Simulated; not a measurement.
# Li3Cl2: one candidate structure, part 3 of 4

Where does Li3Cl2 go from the start given, Th3Ga2 type (P4/mbm, No. 127)?

DFT PBE, scalar-relativistic, plane waves, PAW. The steps go on from the part before.

## Step 4: Full relaxation

Contents of input.yaml:

```yaml
crystal:
  lattice:
    - [6.9454900737, 0.0, 0.0]
    - [0.0, 6.9454900737, 0.0]
    - [0.0, 0.0, 3.8064823447]
  atoms:
    - { symbol: Li, position: [0.0, 0.0, 0.0] }
    - { symbol: Li, position: [0.5, 0.5, 0.0] }
    - { symbol: Li, position: [0.1791191894, 0.6791191894, 0.5] }
    - { symbol: Li, position: [0.3208808106, 0.1791191894, 0.5] }
    - { symbol: Li, position: [0.8208808106, 0.3208808106, 0.5] }
    - { symbol: Li, position: [0.6791191894, 0.8208808106, 0.5] }
    - { symbol: Cl, position: [0.32752822, 0.82752822, 0.0] }
    - { symbol: Cl, position: [0.17247178, 0.32752822, 0.0] }
    - { symbol: Cl, position: [0.67247178, 0.17247178, 0.0] }
    - { symbol: Cl, position: [0.82752822, 0.67247178, 0.0] }
basis:
  ecutwfc: 420
kpoints:
  mp_grid: { grid: [6, 6, 10] }
hamiltonian:
  xc: pbe
scf:
  occupations: { method: gaussian, width: 0.1 }
output:
  forces: true
  stress: true
  eigenvalues: true
relax:
  adjacent_minimum: "off"
  f_tol: 0.01
  max_steps: 80
  cell: { stress_tol: 0.05 }
```

The run is started by

```bash
$ dft run input.yaml --threads 1 --pin off --max-ram 2560MiB --backend cpu --events-out ev --progress --plain --runs-dir out
```

What it wrote:

```text
Warning: RAYON_NUM_THREADS=1 ignored (pool sized by the plan → 1); use --threads N
Engine: dft, x86_64-unknown-linux-gnu
Pseudopotentials: kind: paw
Pseudopotential: Li, paw, valence charge 3, recommended cutoff 420 eV (normal), Li.paw
Pseudopotential: Cl, paw, valence charge 7, recommended cutoff 420 eV (normal), Cl.paw
Functional definition: PBE
  parameter kappa = 0.804
  parameter beta = 0.06672455060314922
  exchange = pbe_x(kappa = kappa, mu = beta*pi^2/3)
  correlation = pbe_c(beta = beta)
Crystal: 10 atoms, lattice volume = 183.624 Å³
Basis set: ecut = 420 eV, 3601 PW (Γ), exchange–correlation on 96×96×54 points (8 copies of the dense FFT grid, shifted against one another)
Bands: 33, of which v1, the nominal top of the filled ones, is band 23 counted from 1 (22 counted from 0)
Symmetry: 16 space group operations
Space group: P4/mbm (ITA 127), of the structure as read, at distance tolerance 5.7e-5 Å
k-points: 60 of 360
Non-local potential: Li, projectors of the file, l = 0: 3, l = 1: 2, l = 2: 1
Non-local potential: Cl, projectors of the file, l = 0: 2, l = 1: 2, l = 2: 2
PAW form: soft (Blöchl's): semilocal exchange-correlation on the pseudo side does not see the compensation charge
PAW one-centre angular grid: Li, 110 points (default); XC on 64 Gauss nodes
PAW one-centre angular grid: Cl, 110 points (default); XC on 64 Gauss nodes
Initial density: superposition of atomic densities (neutral atoms: chi_scale 0, normalization atom), corrected by the library's trained network
Initial wavefunctions: pseudopotential atomic-orbital guess
Functional: x = pbe(κ = 0.804, μ = 0.2195149727645171), c = pbe(β = 0.06672455060314922)
SCF iter   1: F=—  HF=-5558.008523 eV  |F-HF|=—  |Δ(HF+E_count)|=         —  Δρ=2.19e-3  dr2=1.39e-2  ethr=1.77e-3  ⟨swp⟩=7.8  Hψ=10098  notcnv=0  defer=39
preconditioner: auto → Kerker (q_TF=auto, 2.166 Å⁻¹)  [metal: Δε(μ)=0.015 eV  Ē_g=8.740 eV  σ=0.100 eV  W_gap=0.09  n_scr=38 (ndim 8)  ℏωp=14.0 eV  f_vac=0.000  D(μ)=4.41/eV (n_scr^D=30)]
SCF iter   2: F=—  HF=-5558.004622 eV  |F-HF|=—  |Δ(HF+E_count)|=   3.90e-3  Δρ=1.28e-3  dr2=5.64e-3  ethr=3.01e-5  ⟨swp⟩=1.1  Hψ=2466  notcnv=0  defer=49
SCF iter   3: F=—  HF=-5558.004613 eV  |F-HF|=—  |Δ(HF+E_count)|=   9.02e-6  Δρ=4.50e-4  dr2=1.10e-3  ethr=1.23e-5  ⟨swp⟩=2.5  Hψ=2697  notcnv=0  defer=49
SCF iter   4: F=—  HF=-5558.004709 eV  |F-HF|=—  |Δ(HF+E_count)|=   9.60e-5  Δρ=1.50e-4  dr2=1.49e-4  ethr=2.40e-6  ⟨swp⟩=2.1  Hψ=2603  notcnv=0  defer=49
SCF iter   5: F=—  HF=-5558.004680 eV  |F-HF|=—  |Δ(HF+E_count)|=   2.90e-5  Δρ=5.47e-5  dr2=1.83e-5  ethr=3.23e-7  ⟨swp⟩=2.3  Hψ=2592  notcnv=0  defer=49
SCF iter   6: F=—  HF=-5558.004611 eV  |F-HF|=—  |Δ(HF+E_count)|=   6.86e-5  Δρ=1.74e-5  dr2=1.22e-6  ethr=3.98e-8  ⟨swp⟩=2.1  Hψ=2659  notcnv=0  defer=49
SCF iter   7: F=-5558.004611 eV  HF=-5558.004611 eV  |F-HF|=2.70e-8  |Δ(HF+E_count)|=   1.64e-7  Δρ=4.50e-6  dr2=5.03e-8  ethr=2.17e-10  ⟨swp⟩=9.1  Hψ=9559  notcnv=0
SCF 1 converged in 7 iterations: F = -5558.004611 eV  dr2 = 5.03e-8
relax step   1: F+E_penalty+E_count = -5558.00461134 eV  Δ(F+E_penalty+E_count) = +0.000e0 eV  max|allowed force component| = 3.113e-2 eV/Å  Δτ_max = 0.0000 Å  P = +0.234 GPa  Ω = 183.624 Å³  (7 SCF iters, dr2 threshold 1.00e-7 eV, accepted)
Crystal: 10 atoms, lattice volume = 187.498 Å³
Basis set: ecut = 420 eV, 3681 PW (Γ), exchange–correlation on 96×96×54 points (8 copies of the dense FFT grid, shifted against one another)
Initial density: handed on by an earlier stage of this run
Initial wavefunctions: those handed on with the density
iter 1 solved again at ethr=7.70e-6 eV; its pass at ethr=3.10e-3 eV (dr2=3.54e-3 eV) is discarded
SCF iter   1: F=—  HF=-5558.012006 eV  |F-HF|=—  |Δ(HF+E_count)|=         —  Δρ=1.10e-3  dr2=3.67e-3  ethr=7.70e-6  ⟨swp⟩=1.6  Hψ=10112  notcnv=0
preconditioner: auto → Kerker (q_TF=auto, 2.159 Å⁻¹)  [metal: Δε(μ)=0.034 eV  Ē_g=8.685 eV  σ=0.100 eV  W_gap=0.19  n_scr=38 (ndim 8)  ℏωp=13.8 eV  f_vac=0.000  D(μ)=4.13/eV (n_scr^D=22)]
SCF iter   2: F=—  HF=-5558.011501 eV  |F-HF|=—  |Δ(HF+E_count)|=   5.05e-4  Δρ=6.33e-4  dr2=1.59e-3  ethr=7.70e-6  ⟨swp⟩=1.0  Hψ=1980  notcnv=0
SCF iter   3: F=—  HF=-5558.011127 eV  |F-HF|=—  |Δ(HF+E_count)|=   3.74e-4  Δρ=1.62e-4  dr2=1.88e-4  ethr=3.46e-6  ⟨swp⟩=2.0  Hψ=2692  notcnv=0
SCF iter   4: F=—  HF=-5558.010980 eV  |F-HF|=—  |Δ(HF+E_count)|=   1.47e-4  Δρ=6.13e-5  dr2=1.36e-5  ethr=4.10e-7  ⟨swp⟩=2.7  Hψ=2945  notcnv=0
SCF iter   5: F=—  HF=-5558.010982 eV  |F-HF|=—  |Δ(HF+E_count)|=   1.66e-6  Δρ=1.81e-5  dr2=9.26e-7  ethr=2.96e-8  ⟨swp⟩=2.1  Hψ=2781  notcnv=0
SCF iter   6: F=-5558.010982 eV  HF=-5558.010982 eV  |F-HF|=5.55e-8  |Δ(HF+E_count)|=   5.36e-7  Δρ=5.34e-6  dr2=1.06e-7  ethr=1.33e-9  ⟨swp⟩=6.4  Hψ=8280  notcnv=0
SCF 2 converged in 6 iterations: F = -5558.010982 eV  dr2 = 1.06e-7
relax step   2: F+E_penalty+E_count = -5558.01098225 eV  Δ(F+E_penalty+E_count) = -6.371e-3 eV  max|allowed force component| = 3.851e-2 eV/Å  Δτ_max = 0.0346 Å  P = -0.030 GPa  Ω = 187.498 Å³  energy of the carried Pulay correction = -5.042e-5 eV  (6 SCF iters, dr2 threshold 6.12e-7 eV, accepted)
Crystal: 10 atoms, lattice volume = 189.056 Å³
Basis set: ecut = 420 eV, 3713 PW (Γ), exchange–correlation on 96×96×54 points (8 copies of the dense FFT grid, shifted against one another)
iter 1 solved again at ethr=6.50e-5 eV; its pass at ethr=3.10e-3 eV (dr2=2.99e-2 eV) is discarded
SCF iter   1: F=—  HF=-5558.009761 eV  |F-HF|=—  |Δ(HF+E_count)|=         —  Δρ=4.96e-3  dr2=2.98e-2  ethr=6.50e-5  ⟨swp⟩=1.1  Hψ=9955  notcnv=0
preconditioner: auto → Kerker (q_TF=auto, 2.156 Å⁻¹)  [metal: Δε(μ)=0.019 eV  Ē_g=8.672 eV  σ=0.100 eV  W_gap=0.11  n_scr=38 (ndim 8)  ℏωp=13.8 eV  f_vac=0.001  D(μ)=4.41/eV (n_scr^D=30)]
SCF iter   2: F=—  HF=-5558.012069 eV  |F-HF|=—  |Δ(HF+E_count)|=   2.31e-3  Δρ=2.80e-3  dr2=1.05e-2  ethr=6.48e-5  ⟨swp⟩=1.0  Hψ=1980  notcnv=0
SCF iter   3: F=—  HF=-5558.012956 eV  |F-HF|=—  |Δ(HF+E_count)|=   8.88e-4  Δρ=3.35e-4  dr2=3.86e-4  ethr=2.28e-5  ⟨swp⟩=2.1  Hψ=2682  notcnv=0
SCF iter   4: F=—  HF=-5558.012990 eV  |F-HF|=—  |Δ(HF+E_count)|=   3.39e-5  Δρ=1.29e-4  dr2=5.40e-5  ethr=8.38e-7  ⟨swp⟩=2.0  Hψ=2669  notcnv=0
SCF iter   5: F=—  HF=-5558.012942 eV  |F-HF|=—  |Δ(HF+E_count)|=   4.83e-5  Δρ=3.71e-5  dr2=7.57e-6  ethr=1.17e-7  ⟨swp⟩=2.1  Hψ=2914  notcnv=0
SCF iter   6: F=—  HF=-5558.012946 eV  |F-HF|=—  |Δ(HF+E_count)|=   4.10e-6  Δρ=1.58e-5  dr2=1.69e-6  ethr=1.65e-8  ⟨swp⟩=2.1  Hψ=2838  notcnv=0
SCF iter   7: F=-5558.012946 eV  HF=-5558.012946 eV  |F-HF|=3.87e-8  |Δ(HF+E_count)|=   3.14e-7  Δρ=4.78e-6  dr2=7.78e-8  ethr=2.01e-10  ⟨swp⟩=4.4  Hψ=8759  notcnv=0
SCF 3 converged in 7 iterations: F = -5558.012946 eV  dr2 = 7.78e-8
relax step   3: F+E_penalty+E_count = -5558.01294642 eV  Δ(F+E_penalty+E_count) = -1.964e-3 eV  max|allowed force component| = 2.196e-2 eV/Å  Δτ_max = 0.0769 Å  P = -0.001 GPa  Ω = 189.056 Å³  energy of the carried Pulay correction = -7.040e-5 eV  (7 SCF iters, dr2 threshold 9.27e-8 eV, accepted)
Crystal: 10 atoms, lattice volume = 190.396 Å³
Basis set: ecut = 420 eV, 3745 PW (Γ), exchange–correlation on 96×96×54 points (8 copies of the dense FFT grid, shifted against one another)
iter 1 solved again at ethr=3.35e-6 eV; its pass at ethr=3.10e-3 eV (dr2=1.54e-3 eV) is discarded
SCF iter   1: F=—  HF=-5558.015512 eV  |F-HF|=—  |Δ(HF+E_count)|=         —  Δρ=1.24e-3  dr2=1.59e-3  ethr=3.35e-6  ⟨swp⟩=1.8  Hψ=9706  notcnv=0
preconditioner: auto → Kerker (q_TF=auto, 2.153 Å⁻¹)  [metal: Δε(μ)=0.020 eV  Ē_g=8.641 eV  σ=0.100 eV  W_gap=0.11  n_scr=38 (ndim 8)  ℏωp=13.7 eV  f_vac=0.001  D(μ)=4.33/eV (n_scr^D=30)]
SCF iter   2: F=—  HF=-5558.015820 eV  |F-HF|=—  |Δ(HF+E_count)|=   3.07e-4  Δρ=7.12e-4  dr2=6.14e-4  ethr=3.35e-6  ⟨swp⟩=1.0  Hψ=1980  notcnv=0
SCF iter   3: F=—  HF=-5558.015934 eV  |F-HF|=—  |Δ(HF+E_count)|=   1.15e-4  Δρ=8.60e-5  dr2=2.37e-5  ethr=1.33e-6  ⟨swp⟩=1.4  Hψ=2005  notcnv=0
SCF iter   4: F=—  HF=-5558.015847 eV  |F-HF|=—  |Δ(HF+E_count)|=   8.74e-5  Δρ=3.70e-5  dr2=3.21e-6  ethr=5.15e-8  ⟨swp⟩=2.4  Hψ=2760  notcnv=0
SCF iter   5: F=-5558.015850 eV  HF=-5558.015849 eV  |F-HF|=2.51e-7  |Δ(HF+E_count)|=   2.64e-6  Δρ=7.59e-6  dr2=1.35e-7  ethr=6.85e-10  ⟨swp⟩=4.2  Hψ=8320  notcnv=0
SCF 4 converged in 5 iterations: F = -5558.015850 eV  dr2 = 1.35e-7
relax step   4: F+E_penalty+E_count = -5558.01584974 eV  Δ(F+E_penalty+E_count) = -2.903e-3 eV  max|allowed force component| = 1.937e-2 eV/Å  Δτ_max = 0.0194 Å  P = +0.009 GPa  Ω = 190.396 Å³  energy of the carried Pulay correction = -8.745e-5 eV  (5 SCF iters, dr2 threshold 3.15e-7 eV, accepted)
Crystal: 10 atoms, lattice volume = 189.773 Å³
Basis set: ecut = 420 eV, 3737 PW (Γ), exchange–correlation on 96×96×54 points (8 copies of the dense FFT grid, shifted against one another)
iter 1 solved again at ethr=5.93e-6 eV; its pass at ethr=3.10e-3 eV (dr2=2.73e-3 eV) is discarded
SCF iter   1: F=—  HF=-5558.018150 eV  |F-HF|=—  |Δ(HF+E_count)|=         —  Δρ=1.61e-3  dr2=3.06e-3  ethr=5.93e-6  ⟨swp⟩=2.5  Hψ=9473  notcnv=0
preconditioner: auto → Kerker (q_TF=auto, 2.154 Å⁻¹)  [metal: Δε(μ)=0.013 eV  Ē_g=8.633 eV  σ=0.100 eV  W_gap=0.08  n_scr=38 (ndim 8)  ℏωp=13.7 eV  f_vac=0.000  D(μ)=4.26/eV (n_scr^D=30)]
SCF iter   2: F=—  HF=-5558.018405 eV  |F-HF|=—  |Δ(HF+E_count)|=   2.55e-4  Δρ=9.00e-4  dr2=1.03e-3  ethr=5.93e-6  ⟨swp⟩=1.0  Hψ=1980  notcnv=0
SCF iter   3: F=—  HF=-5558.018485 eV  |F-HF|=—  |Δ(HF+E_count)|=   7.98e-5  Δρ=1.14e-4  dr2=4.53e-5  ethr=2.25e-6  ⟨swp⟩=1.5  Hψ=2134  notcnv=0
SCF iter   4: F=—  HF=-5558.018374 eV  |F-HF|=—  |Δ(HF+E_count)|=   1.12e-4  Δρ=5.19e-5  dr2=7.72e-6  ethr=9.85e-8  ⟨swp⟩=2.5  Hψ=2774  notcnv=0
SCF iter   5: F=—  HF=-5558.018378 eV  |F-HF|=—  |Δ(HF+E_count)|=   4.85e-6  Δρ=1.64e-5  dr2=7.93e-7  ethr=1.68e-8  ⟨swp⟩=2.3  Hψ=3045  notcnv=0
SCF iter   6: F=—  HF=-5558.018379 eV  |F-HF|=—  |Δ(HF+E_count)|=   6.33e-7  Δρ=5.61e-6  dr2=2.04e-7  ethr=2.33e-10  ⟨swp⟩=5.9  Hψ=8118  notcnv=0
SCF iter   7: F=-5558.018379 eV  HF=-5558.018379 eV  |F-HF|=1.01e-8  |Δ(HF+E_count)|=   9.24e-8  Δρ=2.64e-6  dr2=2.72e-8  ethr=2.33e-10  ⟨swp⟩=5.0  Hψ=7540  notcnv=0
SCF 5 converged in 7 iterations: F = -5558.018379 eV  dr2 = 2.72e-8
relax step   5: F+E_penalty+E_count = -5558.01837907 eV  Δ(F+E_penalty+E_count) = -2.529e-3 eV  max|allowed force component| = 2.833e-3 eV/Å  Δτ_max = 0.0249 Å  P = -0.016 GPa  Ω = 189.773 Å³  energy of the carried Pulay correction = -7.954e-5 eV  (7 SCF iters, dr2 threshold 1.07e-7 eV, accepted)
Initial wavefunctions: pseudopotential atomic-orbital guess (no wavefunctions were taken with the density)
iter 1 solved again at ethr=8.53e-8 eV; its pass at ethr=3.10e-3 eV (dr2=3.92e-5 eV) is discarded
SCF iter   1: F=—  HF=-5558.018438 eV  |F-HF|=—  |Δ(HF+E_count)|=         —  Δρ=5.80e-5  dr2=1.84e-7  ethr=8.53e-8  ⟨swp⟩=3.1  Hψ=15070  notcnv=0
preconditioner: auto → Kerker (q_TF=auto, 2.154 Å⁻¹)  [metal: Δε(μ)=0.014 eV  Ē_g=8.644 eV  σ=0.100 eV  W_gap=0.08  n_scr=38 (ndim 8)  ℏωp=13.7 eV  f_vac=0.000  D(μ)=4.26/eV (n_scr^D=30)]
SCF iter   2: F=—  HF=-5558.018434 eV  |F-HF|=—  |Δ(HF+E_count)|=   3.44e-6  Δρ=2.94e-5  dr2=5.83e-8  ethr=4.00e-10  ⟨swp⟩=2.0  Hψ=3402  notcnv=0
SCF iter   3: F=—  HF=-5558.018471 eV  |F-HF|=—  |Δ(HF+E_count)|=   3.69e-5  Δρ=8.32e-7  dr2=2.78e-9  ethr=1.27e-10  ⟨swp⟩=2.0  Hψ=3402  notcnv=0
SCF iter   4: F=—  HF=-5558.018471 eV  |F-HF|=—  |Δ(HF+E_count)|=  8.19e-10  Δρ=3.29e-7  dr2=8.31e-10  ethr=6.05e-12  ⟨swp⟩=2.2  Hψ=2757  notcnv=0
SCF iter   5: F=—  HF=-5558.018471 eV  |F-HF|=—  |Δ(HF+E_count)|=  1.02e-10  Δρ=2.19e-7  dr2=1.17e-10  ethr=1.81e-12  ⟨swp⟩=2.6  Hψ=2959  notcnv=0
SCF iter   6: F=-5558.018471 eV  HF=-5558.018471 eV  |F-HF|=4.37e-11  |Δ(HF+E_count)|=  1.60e-10  Δρ=1.01e-7  dr2=1.88e-11  ethr=1.00e-12  ⟨swp⟩=5.9  Hψ=7077  notcnv=0
SCF 6 converged in 6 iterations: F = -5558.018471 eV  dr2 = 1.88e-11
relax step   6: F+E_penalty+E_count = -5558.01847105 eV  Δ(F+E_penalty+E_count) = -9.198e-5 eV  max|allowed force component| = 2.801e-3 eV/Å  Δτ_max = 0.0000 Å  P = -0.015 GPa  Ω = 189.773 Å³  stress off target by 2.10e-2 GPa  SCF on the basis re-selected at this cell (its energy is not comparable with the rows above)  (6 SCF iters)
basis re-selected at this cell: Δ(F+E_penalty+E_count) = -9.198e-5 eV, ΔP = +0.001 GPa vs the last step (what re-selecting the basis moved, of the pressure what is left beyond the Pulay correction that the steps carried, after the strain that the cell walked since its last selection, with what the two solves' SCF thresholds leave and, on support functions, any second-order correction that the steps lacked; it is no measure of the basis error at this ecutwfc). This SCF's stress stands 2.10e-2 GPa from its target on what of the cell is left free (relax.cell.stress_tol is 5.00e-2 GPa) and its largest allowed force component is 2.80e-3 eV/Å (relax.f_tol is 1.00e-2 eV/Å): within both
SCF converged after 6 iterations
Free energy (F): -5558.018471 eV
Harris-Foulkes:  -5558.018471 eV  (|F-HF|=4.37e-11)
Internal energy: -5557.997149 eV  (E = F + TS)
E sigma→0 (E₀):  -5558.007810 eV
Entropy (-TS):   -0.021322 eV (-2.132 meV/atom)
Fermi energy:    4.968138 eV
--- Per-component energies (eV) ---
  E_band       = -637.966001
  E_kinetic    = 775.630282
  E_local      = -1778.274038  (includes V_loc(G=0)·N_el)
  E_nonlocal   = -85.574894
  E_hartree    = 543.051833
  E_xc         = -493.666536
  E_vxc        = -572.111500  (∫ρ·V_xc dr)
  E_paw        = -2763.120025  (= ΣΔE_a)
  E_vpaw       = -63.740010  (= ΣTr[D̂ρ^β])
  E_aug_tail   = 0.000457  (compensation charges beyond the density's cutoff)
  E_ewald      = -1756.044229
  E_smearing   = -0.021322  (= −TS)
  E_closure    = 0.000000  (closes the sum)
  Σ components = -5558.018471   (vs F -5558.018471, Δ=0.00e0)
--- Forces (eV/Å), atoms counted from 1 ---
  atom   1  Li     0.00000000    -0.00000000    -0.00000000
  atom   2  Li     0.00000000    -0.00000000     0.00000000
  atom   3  Li    -0.00164313    -0.00164313     0.00000000
  atom   4  Li     0.00164313    -0.00164313    -0.00000000
  atom   5  Li     0.00164313     0.00164313    -0.00000000
  atom   6  Li    -0.00164313     0.00164313     0.00000000
  atom   7  Cl    -0.00280110    -0.00280110     0.00000000
  atom   8  Cl     0.00280110    -0.00280110     0.00000000
  atom   9  Cl     0.00280110     0.00280110    -0.00000000
  atom  10  Cl    -0.00280110     0.00280110    -0.00000000
  max |Σ_I F_I| component: 1.82e-17 eV/Å
--- Stress (GPa, compression-positive) ---
       -0.020973      -0.000000       0.000000
       -0.000000      -0.020973      -0.000000
        0.000000      -0.000000      -0.002698
  P = ⅓ Tr σ = -0.0149 GPa (-0.149 kbar)
--- Band table (eV; the first three rows and the last of 60) ---
  k-point 0: bands = ["-43.4014", "-43.4004", "-43.4004", "-43.3999", "-42.8655", "-42.8655", "-12.9450", "-12.6308", "-12.6308", "-12.5687", "-2.1642", "-2.1429", "-1.8340", "-1.8340", "-0.9272", "-0.8378", "-0.5216", "-0.5216", "-0.3943", "-0.2761", "-0.0606", "-0.0606", "3.8962", "6.2347", "6.4528", "6.4528", "6.8719", "7.8455", "8.8068", "8.8068", "9.1433", "9.4790", "9.4790"]
  k-point 1: bands = ["-43.4014", "-43.4003", "-43.4003", "-43.3999", "-42.8655", "-42.8655", "-12.9336", "-12.6199", "-12.6199", "-12.5564", "-2.1581", "-2.1010", "-1.8133", "-1.8133", "-1.0982", "-0.8166", "-0.6552", "-0.6552", "-0.5385", "-0.2624", "-0.0551", "-0.0551", "4.0924", "5.8903", "6.6205", "6.6205", "6.9451", "7.7838", "8.7733", "8.7733", "9.2534", "9.3757", "9.3757"]
  k-point 2: bands = ["-43.4012", "-43.4002", "-43.4002", "-43.3997", "-42.8654", "-42.8654", "-12.9035", "-12.5912", "-12.5912", "-12.5238", "-2.1405", "-1.9854", "-1.7581", "-1.7581", "-1.4891", "-0.9771", "-0.9771", "-0.8876", "-0.7667", "-0.2262", "-0.0404", "-0.0404", "4.5739", "5.1678", "6.9806", "7.0399", "7.0399", "7.6169", "8.2455", "8.2455", "9.3051", "9.7877", "9.7877"]
  k-point 59: bands = ["-43.4001", "-43.4001", "-43.3998", "-43.3998", "-42.8652", "-42.8652", "-12.6428", "-12.6428", "-12.5084", "-12.5084", "-1.9541", "-1.9541", "-1.7915", "-1.7915", "-1.3991", "-1.3991", "-1.3799", "-1.3799", "-1.0165", "-1.0165", "-0.1972", "-0.1972", "4.7554", "4.7554", "7.1080", "7.1080", "7.5097", "7.5097", "8.6867", "8.6867", "9.0716", "9.0716", "9.8743"]
--- Relaxed structure (5 steps of the walk, 5 accepted, 1 SCFs on fresh bases) ---
  F+E_penalty+E_count = -5558.01847105 eV   max|allowed force component| = 2.801e-3 eV/Å   (the final SCF, on the basis selected at the relaxed cell)
  cell:  # Å, volume = 189.7728 Å³
    - [7.046077176570863, -5.883559990897272e-34, 0.0]
    - [-1.5297255976332908e-33, 7.046077176570863, 0.0]
    - [0.0, 0.0, 3.822425825816275]
  atoms:
    - { symbol: Li, position: [-2.7473883100058304e-19, -3.6215573177349644e-19, 0.0] }
    - { symbol: Li, position: [0.49999999999999994, 0.49999999999999994, 0.0] }
    - { symbol: Li, position: [0.18560490097945762, 0.6856049009794576, 0.5] }
    - { symbol: Li, position: [0.31439509902054225, 0.18560490097945762, 0.5] }
    - { symbol: Li, position: [0.8143950990205422, 0.31439509902054225, 0.5] }
    - { symbol: Li, position: [0.6856049009794576, 0.8143950990205422, 0.5] }
    - { symbol: Cl, position: [0.32553007263662653, 0.8255300726366265, 0.0] }
    - { symbol: Cl, position: [0.17446992736337338, 0.32553007263662653, 0.0] }
    - { symbol: Cl, position: [0.6744699273633733, 0.17446992736337338, 0.0] }
    - { symbol: Cl, position: [0.8255300726366265, 0.6744699273633733, 0.0] }
```

It took 3.5 min on 1 thread of Intel Xeon Platinum 8259CL at 2.50GHz (Skylake/Cascade Lake), shared host; peak memory 0.64 GiB.

Relaxation path:

| step | energy from step 1 (eV/cell) | largest force component (eV/Å) | pressure (GPa) | volume (Å³) |
| --- | --- | --- | --- | --- |
| 1 | 0.0000 | 0.0311 | 0.23 | 183.62 |
| 2 | -0.0064 | 0.0385 | -0.03 | 187.50 |
| 3 | -0.0083 | 0.0220 | 0.00 | 189.06 |
| 4 | -0.0112 | 0.0194 | 0.01 | 190.40 |
| 5 | -0.0138 | 0.0028 | -0.02 | 189.77 |
| 6 | -0.0139 | 0.0028 | -0.01 | 189.77 |

Step 1 is the start. Step 6 repeats the geometry before it on a plane-wave basis chosen anew for that cell, so its energy need not be comparable with the rows above.

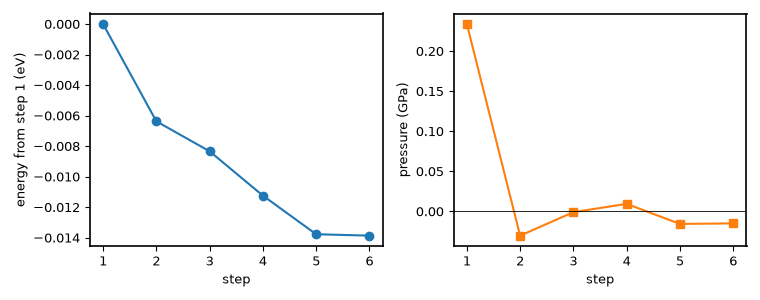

Energy and pressure along the relaxation.

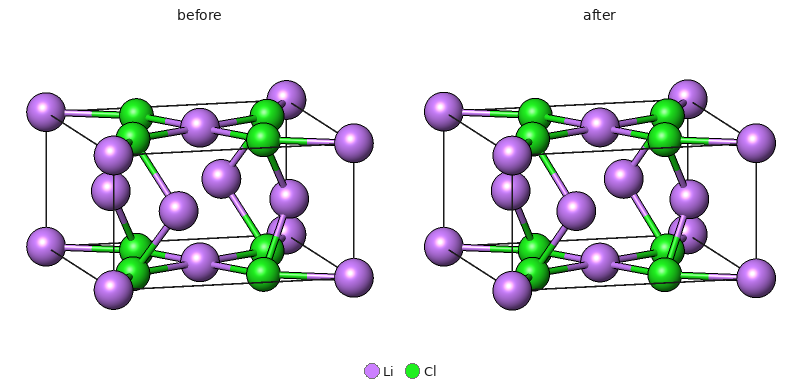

Before and after, at one scale.

|  | before | after | change |
| --- | --- | --- | --- |
| a (Å) | 6.945 | 7.046 | +1.4 % |
| b (Å) | 6.945 | 7.046 | +1.4 % |
| c (Å) | 3.806 | 3.822 | +0.4 % |
| volume (Å³/atom) | 18.36 | 18.98 | +3.3 % |
| shortest distance (Å) | 2.397 | 2.366 | -1.3 % |
| space group (0.01 Å) | P4/mbm | P4/mbm | same |

The run keeps the 16 symmetry operations of the start, so it could not have lowered the symmetry.

[end of part 3 of 4]
